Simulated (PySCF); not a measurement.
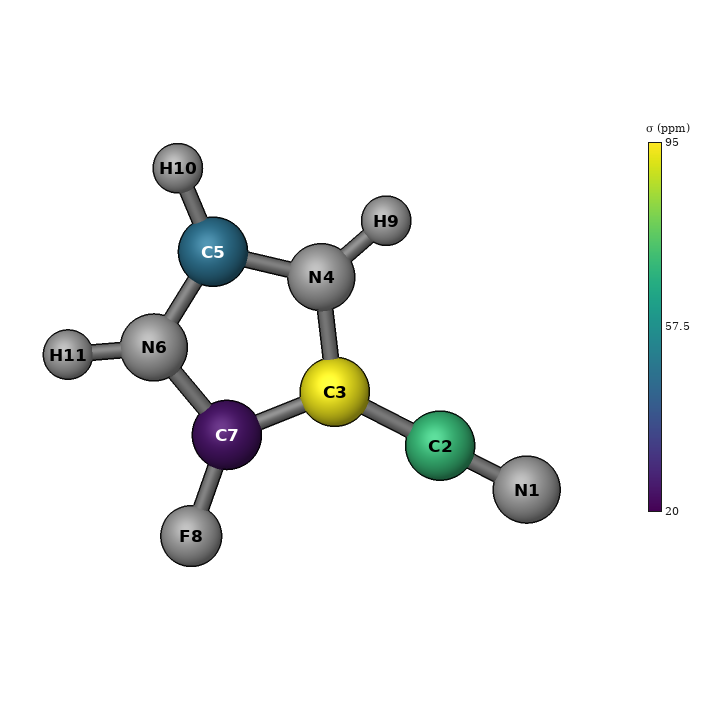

Atoms are coloured by their isotropic NMR shieldings (C only, the others grey). The species has charge +1 and is a spin singlet. The geometry was computed by an optimisation with PBE0-D3(BJ)/def2-SVP. No frequency run is at hand to confirm it as a minimum. Method: GIAO PBE0/pcSseg-1 NMR shielding, non-relativistic, IEF-PCM acetonitrile (PySCF 2.14.0).

**Which C atom is the most shielded (lowest chemical shift)?**

C3 (93.0 ppm).

**Which C atom is the least shielded (highest chemical shift)?**

C7 (23.9 ppm).

**How wide is the range of C shifts?**

69.1 ppm.

Give the isotropic NMR shieldings of the C atoms atom by atom.

| atom | σ (ppm) |
| --- | --- |
| C2 | 70.6 |
| C3 | 93.0 |
| C5 | 47.7 |
| C7 | 23.9 |

The PBE0/pcSseg-1 NMR shielding run behind this (11 atoms in its input) took 40 s of wall time on one thread (processor not recorded).
